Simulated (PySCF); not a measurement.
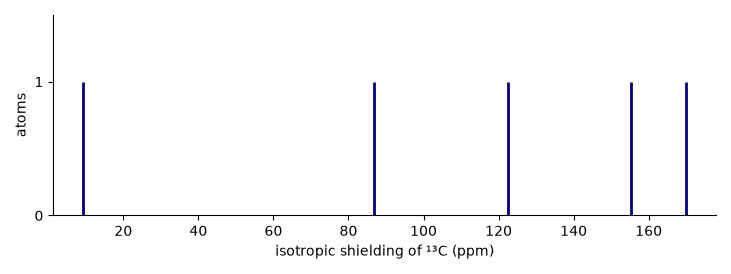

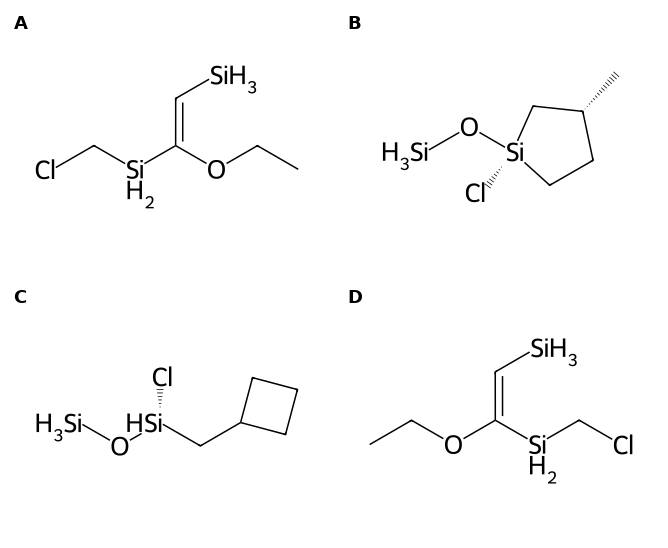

The sticks are computed shieldings of one of the molecules, for one fixed geometry (GFN2-xTB) with near-equal lines merged to their mean. Low shielding means a high chemical shift. Method: GIAO PBE0/pcSseg-1 NMR shielding, non-relativistic, gas phase (PySCF 2.14.0).

### Match the spectrum to a structure.

D, `CCO/C(=C/[SiH3])[SiH2]CCl`. Its 5 C atoms give lines at 9.3, 86.9, 122.6, 155.4, 169.9 ppm.

The geometry is semi-empirical. Around Si such bond lengths and angles can be off by a tenth of an ångström or more and by several degrees, and values that hang on the shape move with them.

Timing: 4 timed runs behind this (PBE0/pcSseg-1 NMR shielding; inputs of 22 atoms) needed 1.8 to 1.9 min of wall time each, on one thread of Arm Neoverse N1. The hosts were shared, so the times are rough.
